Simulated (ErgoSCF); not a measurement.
# [CH3]+ (SMILES [CH3+]): a first try and a second

Aim: the energy of [CH3]+ at BHLYP/6-311+G*.

Program for the calculation: ErgoSCF 3.8.

6 further runs of the same task are left out: 4 that didn't finish, 2 set aside as unsound or not needed.

## (1) The molecule

[CH3]+: 4 atoms, total charge +1, spin state singlet. As SMILES, `[CH3+]`. The shape is that of a GFN2-xTB optimisation.

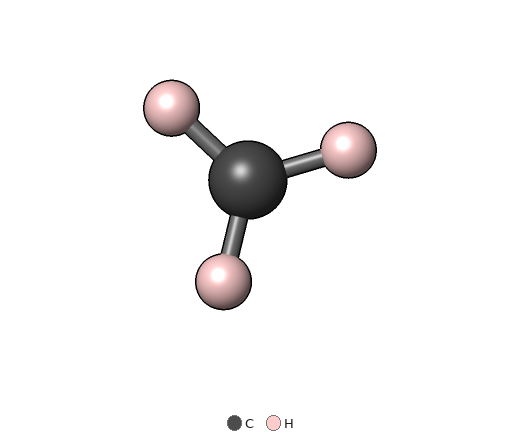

Viewed from a chosen angle; carbon dark grey, hydrogen pink.

## (2) Try one

File input.ego:

```
set_nthreads("env")
molecule_inline
C  0.00079368 -0.00083148 -0.00001890
H  0.51391102 1.14164024 1.66705970
H  -1.89286307 0.19377252 -0.84901615
H  1.37815837 -1.33458128 -0.81804354
EOF
spin_polarization = 0
basis = "6-311+Gs"
charge = 1
tmpdir = "."
scf.max_number_of_iterations = 52
scf.use_diagonalization = 1
scf.convergence_threshold = 1e-06
scf.output_mulliken_pop = 1
run "SCAN"
```

Started as:

```bash
ergo input.ego
```

What it wrote:

```text
INMA ERGO version 3.8
INMA reading input from file input.ego
INMA C (charge=6.0) 0.000794 -0.000831 -0.000019
INMA H (charge=1.0) 0.513911 1.141640 1.667060
INMA H (charge=1.0) -1.892863 0.193773 -0.849016
INMA H (charge=1.0) 1.378158 -1.334581 -0.818044
INMA  spin_polarization := 0
INMA  basis := 6-311+Gs
INMA Basis really set to 6-311+Gs
INMA  charge := 1
INMA  max_number_of_iterations := 52
INMA  use_diagonalization := 1
INMA  convergence_threshold := 1e-06
INMA  output_mulliken_pop := 1
INMA running SCAN
ERMA error in dft_setfunc
```

On the terminal:

```text
Inline main molecule with 4 atoms.
line 16: RUN failed
line 16: Aborted.
```

It took 0.9 s on 1 thread of Intel Xeon at 2.50GHz (Skylake/Cascade Lake), shared host; peak memory 0.27 GiB.

## (3) Diagnosis

The program refused the input.

The log says `ERMA error in dft_setfunc`. The fault: the input names a functional that the program doesn't know. To mend it: functional BHLYP in place of SCAN.

## (4) The mended input

File run.inp:

```
set_nthreads(1)
charge = 1
scf.use_diagonalization = 1
scf.convergence_threshold = 1e-06
tmpdir = "."
basis = "6-311+Gs"
scf.output_mulliken_pop = 1
scf.max_number_of_iterations = 100
molecule_inline
C      0.00079368    -0.00083148    -0.00001890
H      0.51391102     1.14164024     1.66705970
H     -1.89286307     0.19377252    -0.84901615
H      1.37815837    -1.33458128    -0.81804354
EOF
run "BHandHLYP"
```

Started as:

```bash
ergo < run.inp
```

What it wrote:

```text
[...]
INDF Weighted mixed functional:
[...]
INSC Energy   1 =        -15.72014936099
[...]
INDE E_LUMO =         -0.41445602601
[...]
INSC Energy   9 =        -39.46332524009  ( diff     -0.000000000002458 )
[...]
RESC CONVERGED after   9 iterations.
RESC FINAL ENERGY:        -39.46332524009
[...]
INSC SCF: dipole_moment_x [atomic units] =       0.00025930
INSC SCF: dipole_moment_y [atomic units] =      -0.00028385
INSC SCF: dipole_moment_z [atomic units] =       0.00007260
[...]
```

Run time: 2.7 s. Hardware: 1 thread of Intel Xeon at 2.50GHz (Skylake/Cascade Lake), shared host; peak memory 0.27 GiB.

## (5) Outcome

At BHLYP/6-311+G*:

```
    quantity         value
total energy  -39.46333 Eh
```
